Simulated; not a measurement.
# GaBi2B (ordered alloy on zincblende lattice): the dielectric function from several functionals, part 2 of 2

Aim: the dielectric function of GaBi2B (ordered alloy on zincblende lattice) in the independent-particle picture, and how it depends on the functional. Plan: optics with PBE on 6×6×4; optics with r2SCAN on 6×6×4; optics with LDA on 6×6×4.

Plane waves, PAW; no local fields, no excitons; no spin-orbit coupling unless a run is so named. The steps go on from the part before.

### 4 Optics, LDA

Contents of input.yaml:

```yaml
crystal:
  lattice:
    - [4.1697656178, 0.0, 0.0]
    - [0.0, 4.1697656178, 0.0]
    - [0.0, 0.0, 6.0237586626]
  atoms:
    - { symbol: B, position: [0.0, 0.0, 0.0] }
    - { symbol: Bi, position: [0.0, 0.5, 0.2188854071] }
    - { symbol: Ga, position: [0.5, 0.5, 0.5] }
    - { symbol: Bi, position: [0.5, 0.0, 0.7811145929] }
kpoints:
  mp_grid: { grid: [6, 6, 4] }
hamiltonian:
  xc: lda
scf:
  occupations: { method: fermi_dirac, width: 0.02 }
output:
  optics: { e_range: [0, 12], de: 0.05, sigma: 0.1 }
```

The run is started by

```
$ dft run input.yaml --threads 4 --pin off --max-ram 3686MiB --backend cpu --events-out ev --progress --plain --runs-dir out
```

The log of the run:

```text
Warning: RAYON_NUM_THREADS=4 ignored (pool sized by the plan → 4); use --threads N
Engine: dft, x86_64-unknown-linux-gnu
Pseudopotentials: kind: paw
Pseudopotential: B, paw, valence charge 3, recommended cutoff 420 eV (normal), B.paw
Pseudopotential: Bi, paw, valence charge 15, recommended cutoff 420 eV (normal), Bi.paw
Pseudopotential: Ga, paw, valence charge 13, recommended cutoff 420 eV (normal), Ga.paw
Functional definition: SPW92
  exchange = slater_x
  correlation = pw_c
Crystal: 4 atoms, lattice volume = 104.735 Å³
Basis set: ecut = 420 eV, 2013 PW (Γ)
Bands: 28, of which v1, the nominal top of the filled ones, is band 23 counted from 1 (22 counted from 0)
Symmetry: 8 space group operations
Space group: P-4m2 (ITA 115), of the structure as read, at distance tolerance 4.7e-5 Å
k-points: 30 of 144 (time reversal used)
Non-local potential: B, projectors of the file, l = 0: 2, l = 1: 2, l = 2: 1
Non-local potential: Bi, projectors of the file, l = 0: 2, l = 1: 2, l = 2: 2, l = 3: 2
Non-local potential: Ga, projectors of the file, l = 0: 2, l = 1: 2, l = 2: 3, l = 3: 1
PAW form: soft (Blöchl's): semilocal exchange-correlation on the pseudo side does not see the compensation charge
PAW frozen core: B, regenerated for the run's functional, and the local potential with it (the file was generated under x = pbe(κ = 0.804, μ = 0.2195149727645171), c = pbe(β = 0.06672455060314922))
PAW frozen core: Bi, regenerated for the run's functional, and the local potential with it (the file was generated under x = pbe(κ = 0.804, μ = 0.2195149727645171), c = pbe(β = 0.06672455060314922))
PAW frozen core: Ga, regenerated for the run's functional, and the local potential with it (the file was generated under x = pbe(κ = 0.804, μ = 0.2195149727645171), c = pbe(β = 0.06672455060314922))
PAW one-centre angular grid: B, 110 points (default); XC on 64 Gauss nodes
PAW one-centre angular grid: Bi, 590 points (default); XC on 64 Gauss nodes
PAW one-centre angular grid: Ga, 590 points (default); XC on 64 Gauss nodes
Initial density: superposition of atomic densities (neutral atoms: chi_scale 0, normalization atom), corrected by the library's trained network
Initial wavefunctions: pseudopotential atomic-orbital guess
Functional: x = slater, c = lda
SCF iter   1: F=—  HF=-28026.268311 eV  |F-HF|=—  |Δ(HF+E_count)|=         —  Δρ=6.93e-3  dr2=1.14e-1  ethr=1.77e-3  ⟨swp⟩=6.7  Hψ=3782  notcnv=0
preconditioner: auto → LDOS  [insulator: Δε(μ)=0.188 eV  Ē_g=17.796 eV  σ=0.020 eV  W_gap=0.87  n_scr=28 (ndim 8)  ℏωp=24.6 eV  f_vac=0.043  D(μ)=0.63/eV (n_scr^D=2)  ε∞_Penn≈2.9  β→1.0]
SCF iter   2: F=—  HF=-28026.261631 eV  |F-HF|=—  |Δ(HF+E_count)|=   6.68e-3  Δρ=4.57e-3  dr2=7.38e-2  ethr=2.47e-4  ⟨swp⟩=3.1  Hψ=1520  notcnv=0  defer=21
SCF iter   3: F=—  HF=-28026.245475 eV  |F-HF|=—  |Δ(HF+E_count)|=   1.62e-2  Δρ=7.71e-4  dr2=8.28e-4  ethr=1.61e-4  ⟨swp⟩=3.2  Hψ=1352  notcnv=0  defer=21
SCF iter   4: F=—  HF=-28026.245257 eV  |F-HF|=—  |Δ(HF+E_count)|=   2.18e-4  Δρ=1.90e-4  dr2=3.49e-5  ethr=1.80e-6  ⟨swp⟩=2.0  Hψ=1567  notcnv=0  defer=21
SCF iter   5: F=—  HF=-28026.245247 eV  |F-HF|=—  |Δ(HF+E_count)|=   1.02e-5  Δρ=7.22e-5  dr2=6.68e-6  ethr=7.58e-8  ⟨swp⟩=2.0  Hψ=1209  notcnv=0  defer=21
SCF iter   6: F=—  HF=-28026.245242 eV  |F-HF|=—  |Δ(HF+E_count)|=   4.55e-6  Δρ=1.53e-5  dr2=1.39e-7  ethr=1.45e-8  ⟨swp⟩=2.9  Hψ=1510  notcnv=0  defer=21
SCF iter   7: F=—  HF=-28026.245241 eV  |F-HF|=—  |Δ(HF+E_count)|=   1.70e-6  Δρ=2.80e-6  dr2=7.88e-9  ethr=3.02e-10  ⟨swp⟩=2.2  Hψ=1123  notcnv=0  defer=20
SCF iter   8: F=—  HF=-28026.245241 eV  |F-HF|=—  |Δ(HF+E_count)|=  6.73e-10  Δρ=5.63e-7  dr2=2.99e-10  ethr=1.71e-11  ⟨swp⟩=2.9  Hψ=1518  notcnv=0  defer=20
SCF iter   9: F=-28026.245241 eV  HF=-28026.245241 eV  |F-HF|=1.09e-11  |Δ(HF+E_count)|=  8.37e-11  Δρ=9.70e-8  dr2=5.59e-12  ethr=1.00e-12  ⟨swp⟩=5.8  Hψ=3363  notcnv=0
SCF 1 converged in 9 iterations: F = -28026.245241 eV  dr2 = 5.59e-12
Optics k sum: 0 of 30 k-points
[...]
SCF converged after 9 iterations
Free energy (F): -28026.245241 eV
Harris-Foulkes:  -28026.245241 eV  (|F-HF|=1.09e-11)
Internal energy: -28026.244348 eV  (E = F + TS)
E sigma→0 (E₀):  -28026.244794 eV
Entropy (-TS):   -0.000893 eV (-0.223 meV/atom)
Fermi energy:    8.637413 eV
--- Per-component energies (eV) ---
  E_band       = -302.323277
  E_kinetic    = 766.431784
  E_local      = -5479.044471  (includes V_loc(G=0)·N_el)
  E_nonlocal   = 1563.928010
  E_hartree    = 2110.794065
  E_xc         = -398.370661
  E_vxc        = -381.758766  (∫ρ·V_xc dr)
  E_paw        = -22690.755123  (= ΣΔE_a)
  E_vpaw       = -993.466768  (= ΣTr[D̂ρ^β])
  E_aug_tail   = -0.001227  (compensation charges beyond the density's cutoff)
  E_ewald      = -3900.991268
  E_core_change = 1.764545  (= ΣΔE_core)
  E_smearing   = -0.000893  (= −TS)
  E_closure    = -0.000000  (closes the sum)
  Σ components = -28026.245241   (vs F -28026.245241, Δ=0.00e0)
--- Band table (eV; the first three rows and the last of 30) ---
  k-point 0: bands = ["-14.2251", "-14.2182", "-14.2182", "-14.2019", "-14.1793", "-14.1737", "-14.1737", "-14.1623", "-14.1525", "-14.1325", "-6.6662", "-6.6123", "-6.6123", "-6.5899", "-6.5881", "-4.5328", "-2.3441", "1.3942", "5.5977", "5.5977", "7.4401", "8.5342", "8.8843", "8.8843", "9.2303", "9.5783", "11.1633", "11.1633"]
  k-point 1: bands = ["-14.2229", "-14.2157", "-14.2157", "-14.2039", "-14.1790", "-14.1762", "-14.1762", "-14.1625", "-14.1510", "-14.1341", "-6.6692", "-6.6127", "-6.6127", "-6.5887", "-6.5881", "-4.3364", "-2.8277", "2.1896", "5.7886", "5.7886", "5.8693", "8.1596", "8.1596", "9.1480", "9.4847", "10.2882", "11.0713", "12.1313"]
  k-point 2: bands = ["-14.2200", "-14.2128", "-14.2128", "-14.2066", "-14.1792", "-14.1792", "-14.1787", "-14.1628", "-14.1490", "-14.1360", "-6.6720", "-6.6131", "-6.6131", "-6.5881", "-6.5876", "-3.9526", "-3.4394", "3.7548", "4.0281", "6.0682", "6.0682", "7.5312", "7.5312", "9.2845", "9.5201", "10.9100", "11.2926", "13.2815"]
  k-point 29: bands = ["-14.2237", "-14.2193", "-14.2037", "-14.1702", "-14.1662", "-14.1662", "-14.1622", "-14.1622", "-14.1492", "-14.1492", "-6.6655", "-6.6655", "-6.6001", "-6.5975", "-6.5891", "-2.3103", "-2.3103", "1.3278", "2.0153", "4.6635", "4.9418", "5.1358", "5.1358", "11.6015", "11.6015", "12.1759", "12.1984", "12.7581"]
```

Run time: 15 s. Hardware: 4 threads of AMD EPYC 9R45 (Zen 5), shared host; peak memory 0.88 GiB.

From the head of optics.tsv:

```
# eps2_relative_error = 0.0026
# drude_weight_relative_error = 0.0144
# drude_damping_ev = 0e0
# drude_plasma_energy_squared_ev2(xx yy zz xy xz yz) = 4.594522 4.594522 3.902381 0.000000 -0.000000 0.000000
# drude_plasma_energy_ev(xx yy zz) = 2.143484 2.143484 1.975445
# f_sum_n_eff(xx yy zz) = 14.039639 14.039639 14.108177 of n_electrons = 46.000000
# n_bands = 28
# valid_up_to_ev = 2.266132
```

The dielectric function from optics.tsv (yy equals xx), one row in 3, cut at 2.2 eV, above which the bands summed leave lines out:

```tsv
E (eV)	ε₂ xx	ε₂ zz	ε₁ xx	ε₁ zz
0.05	6.20	10.01	-1789.20	-1502.30
0.20	12.37	18.27	-76.86	-60.64
0.35	16.32	18.01	0.66	5.54
0.50	23.69	21.32	11.30	12.68
0.65	22.86	19.22	10.50	15.95
0.80	19.78	20.20	8.96	16.63
0.95	16.20	19.86	8.85	14.72
1.10	13.58	18.57	10.02	13.87
1.25	12.26	18.08	11.78	13.53
1.40	12.51	18.29	13.65	12.58
1.55	14.27	17.70	14.10	10.95
1.70	15.14	16.47	13.10	10.01
1.85	15.23	15.24	12.65	9.78
2.00	16.31	14.27	12.39	10.10
2.15	16.89	13.50	10.83	10.97
```

Tallest peaks of ε₂ in the range shown (mean of the periodic axes): 22.9 at 0.50 eV, 15.6 at 1.65 eV, 15.8 at 2.10 eV. The bands are partly filled, so the low end hangs on the mesh and the damping.

### 5 The levels side by side

```tsv
level	mesh	tallest peak of ε₂	time
PBE	6×6×4	23.1 at 0.55 eV (complete to 2.2 eV)	14 s
r2SCAN	6×6×4	17.4 at 0.70 eV (complete to 2.4 eV)	26 s
LDA	6×6×4	22.9 at 0.50 eV (complete to 2.2 eV)	15 s
```

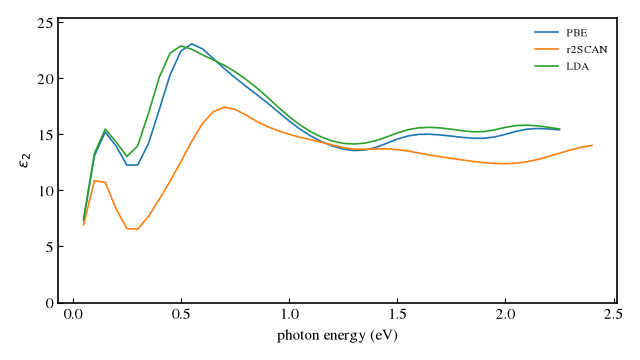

ε₂ by level, mean of the periodic axes.

### 6 Summary of results

What follows sums up all 2 parts.

| quantity | value |
| --- | --- |
| tallest peak of ε₂, PBE | 23.1 at 0.55 eV (complete to 2.2 eV) |
| tallest peak of ε₂, r2SCAN | 17.4 at 0.70 eV (complete to 2.4 eV) |
| tallest peak of ε₂, LDA | 22.9 at 0.50 eV (complete to 2.2 eV) |

The bands overlap (by 0.6 to 0.7 eV on the mesh), so no ε∞ is quoted there; free carriers add a Drude term, which without damping shows in ε₁ alone. For such bands the peaks and the Drude weight on a 6×6×4 mesh aren't converged.
